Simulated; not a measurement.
# States layer by layer in Ag(331)

The density of states of Ag(331), projected onto the atoms of each layer (PBE-D3(BJ), 22 × 10 k-points in the plane). Symbols along the top name the layers, the dashed line is the Fermi level. The brightest or darkest 1 % of values share one colour.

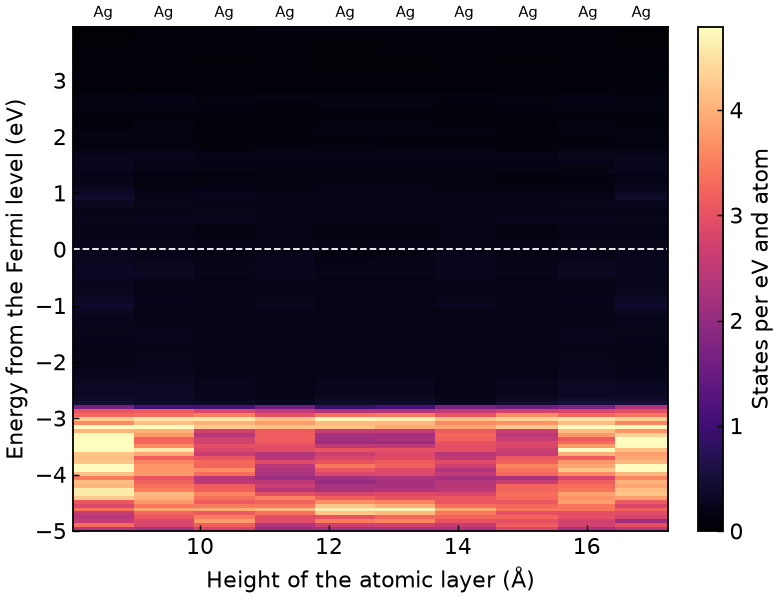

Within 1 eV of the Fermi level the lowest layer holds 0.28 states per eV and atom, the topmost 0.27 and the middle one 0.19. Near the lower face the layers keep the bulk's spacing, near the upper one they are relaxed.

Values given without a source come from calculations.

Cost of the run (SCF and DOS, PBE-D3(BJ), Ag, 10 atoms, k-mesh 22×10×1, cutoff 420 eV): 4.7 min of wall time on 4 threads of Arm Neoverse V1, shared host.
